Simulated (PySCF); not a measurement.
**C3H10F3PSi2: density, localisation and related maps**

```yaml
atoms:
  - { symbol: F, position_ang: [-0.4686, -2.4026, 0.3258] }
  - { symbol: C, position_ang: [-1.5047, -1.6190, -0.0239] }
  - { symbol: F, position_ang: [-2.2430, -1.4632, 1.0855] }
  - { symbol: F, position_ang: [-2.2498, -2.3507, -0.8706] }
  - { symbol: C, position_ang: [-1.0766, -0.3047, -0.6379] }
  - { symbol: C, position_ang: [-0.4279, 0.6381, 0.3703] }
  - { symbol: Si, position_ang: [-0.2424, 2.3761, -0.4082] }
  - { symbol: Si, position_ang: [1.2393, -0.0305, 1.0361] }
  - { symbol: P, position_ang: [2.3639, -0.7258, -0.7731] }
  - { symbol: H, position_ang: [-1.9781, 0.1365, -1.0727] }
  - { symbol: H, position_ang: [-0.3840, -0.5404, -1.4515] }
  - { symbol: H, position_ang: [-1.1043, 0.7356, 1.2231] }
  - { symbol: H, position_ang: [0.1886, 3.3003, 0.6381] }
  - { symbol: H, position_ang: [-1.5536, 2.7821, -0.9230] }
  - { symbol: H, position_ang: [0.7227, 2.3217, -1.5045] }
  - { symbol: H, position_ang: [1.0478, -1.0453, 2.0767] }
  - { symbol: H, position_ang: [1.9742, 1.0897, 1.6356] }
  - { symbol: H, position_ang: [2.1027, -2.0709, -0.6013] }
  - { symbol: H, position_ang: [3.5839, -0.8176, -0.1318] }
```

Geometry: GFN2-xTB.

Level of theory: PBE0/pcSseg-1, SCF density, gas phase, non-relativistic (PySCF 2.14.0).

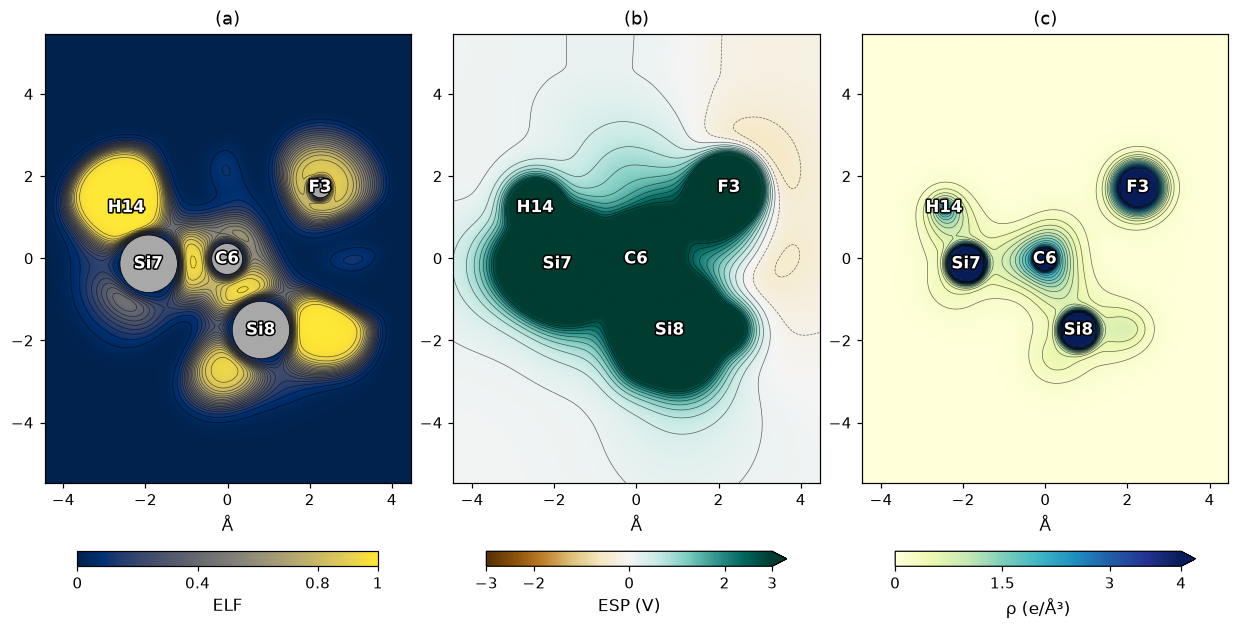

Figure 1. (a) electron localisation function; (b) electrostatic potential; (c) electron density on the plane of atoms C6, Si7 and H14. Grey discs cover the atomic cores in the ELF map.

### Interpret the plot.

- The plane passes through F, C, Si and H nuclei.
- C–Si (1.91 Å): ρ is about 0.88 e/Å³ halfway; the ELF peaks at about 0.95 between the atoms: a covalent bond.
- Si–H (1.47 Å): the density is about 0.8 e/Å³ at the midpoint; the ELF climbs to about 1 towards the hydrogen, as it does in any bond to H.
- The ELF also peaks beside F3, away from the bonds: lone-pair regions.
- In this plane, outside the dense part of the molecule, the potential is most negative (−0.6 V) near F3.

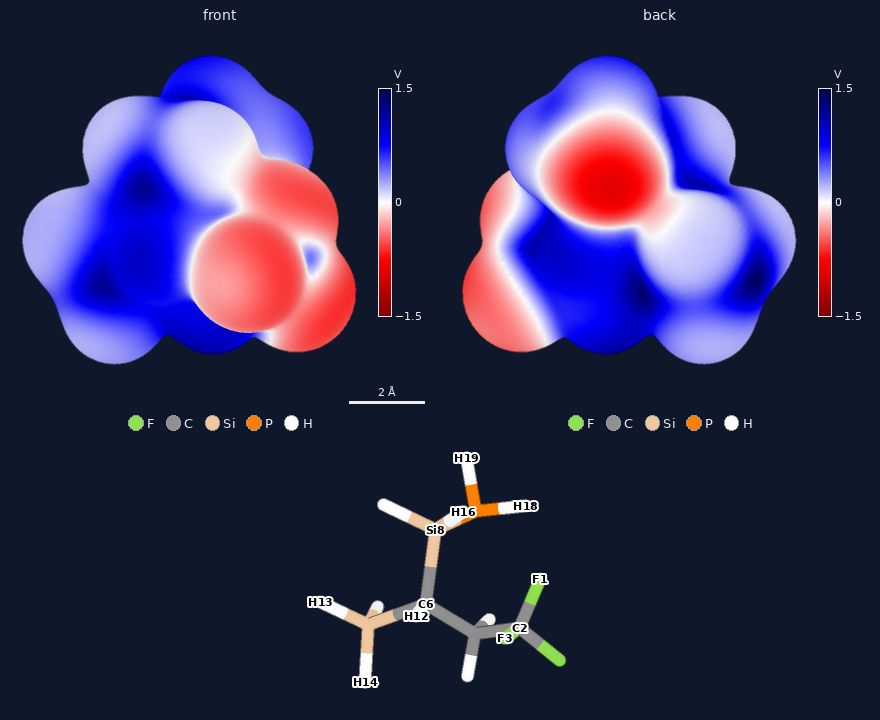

Figure 2. The electrostatic potential painted on the density surface at 0.002 e/bohr³, seen from the front and from behind; red is negative and blue positive. The bare structure is drawn below in the same view.

### Which sites attract a positive test charge, and which a negative one?

A positive charge is drawn to the negative regions and a negative charge to the positive ones. The most negative region (about −0.8 V, or −18 kcal/mol for a unit charge) lies over P9, the most positive (about +1.3 V, or +30 kcal/mol for a unit charge) over Si7.

### How polar is the molecule by this calculation?

Its dipole moment is 1.37 D.

The PBE0/pcSseg-1 NMR shielding run behind this (19 atoms in its input) took 3 min (wall time) on one thread of Intel Xeon at 2.5 GHz, with a peak memory of 0.98 GiB. The host was shared with other jobs.
